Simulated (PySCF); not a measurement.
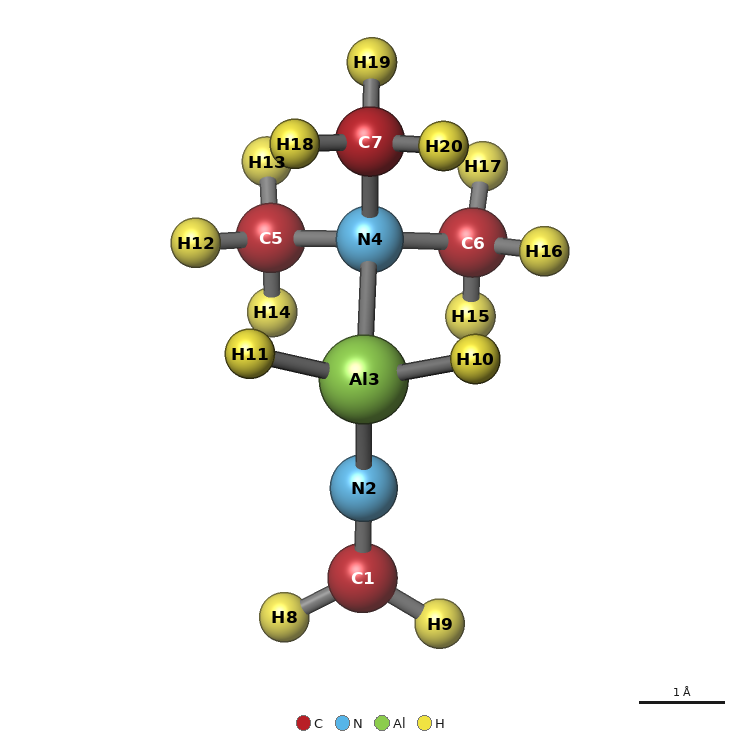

Numbered structure. Computed geometry: GFN2-xTB optimisation. No frequency run is at hand to confirm it as a minimum.

Give the bond lengths. Leave out bonds to hydrogen.

```tsv
bond	length (Å)
C1–N2	1.245
N2–Al3	1.790
Al3–N4	2.057
N4–C5	1.451
N4–C6	1.451
N4–C7	1.452
```

Time and hardware: the TDDFT B3LYP/def2-SVPD run behind this (20 atoms in its input) took 1.8 min (wall time) on one thread of Intel Xeon at 2.5 GHz, with a peak memory of 1 GiB. The host was shared with other jobs.
